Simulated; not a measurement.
# Transmission over the surface Brillouin zone: Σ5(210) grain boundary in fcc Pt

Electrons pass Σ5(210) grain boundary in fcc Pt along the stacking direction (LDA). Each point is one wave vector in the plane, which is kept on the way through; one spin is counted, at the Fermi level. The mesh has 18 × 18 points. Spin–orbit coupling is left out.

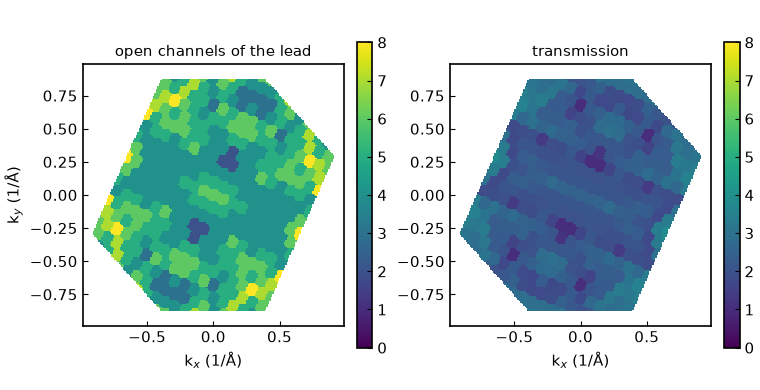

Averaged over the zone the lead offers 4.83 channels a cell and 2.3 pass, 48 %.

Unless a measurement is named, the values are calculated.

Measured cost: 19 min on 4 threads of Arm Neoverse V1, shared host (SCF and transmission, LDA, Pt, 48 atoms, k-mesh 7×7×1, cutoff 420 eV).
